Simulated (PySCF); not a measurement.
# Run report: CH$_{3}$NOSZn (charge +1), single-point calculation

CH$_{3}$NOSZn, charge +1, multiplicity 2, computed with RPA (TPSSh)/ANO-RCC-VDZP, UKS, sfX2C (PySCF 2.14.0).

The geometry is that of the parent species in another charge or spin state. The geometry comes from this level: GFN2-xTB.

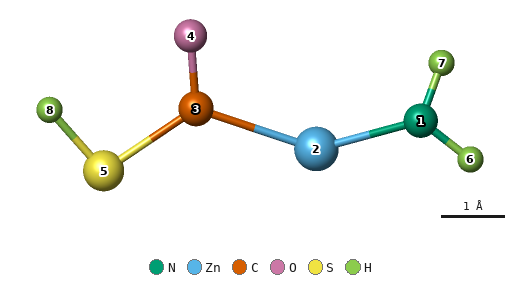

Figure 1. The input geometry (ball-and-stick view, seen on its broad side; atoms are numbered from 1 in the order of the input). Sticks mark near contacts. Bond lengths as drawn: C–O 1.20 Å, C–S 1.78 Å, C–Zn 2.04 Å, H–N 1.01 Å, H–S 1.34 Å and N–Zn 1.86 Å.

**Input file (job.py)**
```python
from pyscf import gto, dft
from pyscf.gw.urpa import URPA

mol = gto.M(
    atom='''
N     -1.034490     1.069350     1.847590
Zn    -0.554660     0.768190     0.079940
C      0.557370    -0.603400    -0.942360
O      0.576810    -1.687990    -0.427770
S      1.491940    -0.314970    -2.432860
H     -1.414320     1.956910     2.147120
H     -1.628120     0.358290     2.257280
H      2.005480    -1.546370    -2.528940
''',
    spin=1,
    max_memory=1860,
    verbose=3,
    charge=1,
    basis='ano-rcc-vdzp',
)

myscf = dft.UKS(mol, xc='tpssh')
myscf = myscf.sfx2c1e()
myscf.grids.level = 4
myscf.conv_tol = 1e-10
myscf.kernel()
if not myscf.converged:
    myscf = myscf.newton().run(myscf.mo_coeff, myscf.mo_occ)

rpa = URPA(myscf, frozen=13)
rpa.kernel()
e_exx = myscf.to_hf().energy_tot(myscf.make_rdm1())
energy = e_exx + rpa.e_corr
print('Final energy', energy)
```

Command:
```bash
OMP_NUM_THREADS=1 python job.py
```

**Output**
```
WARN: HOMO -0.262341981769568 >= LUMO -0.262341981769567

converged SCF energy = -2364.9429052547  <S^2> = 0.7794477  2S+1 = 2.029234

WARN: Even tempered Gaussians are generated as DF auxbasis for  S Zn C O N H

WARN: Destination object of to_hf/to_ks method is not an X2C object. Convert dst to X2C object.

E(URPA) = -2363.1985489168  E_corr = -1.60004375462662  E_hf = -2361.59850516217

WARN: Destination object of to_hf/to_ks method is not an X2C object. Convert dst to X2C object.

Final energy -2363.1985688764908
```

**Summary**

- outcome: converged
- total energy: −2363.198569 hartree
- SCF energy: −2364.942905 hartree
- correlation energy: −1.600044 hartree
- basis functions: 109
- ⟨S²⟩: 0.779
- hardware: 1 thread of Arm Neoverse V1, 24 GiB of memory available, shared host
- wall time: 5.3 min
- peak memory: 0.64 GiB

**Remarks**

Also noted for this run: dipole of an ion depends on the origin.
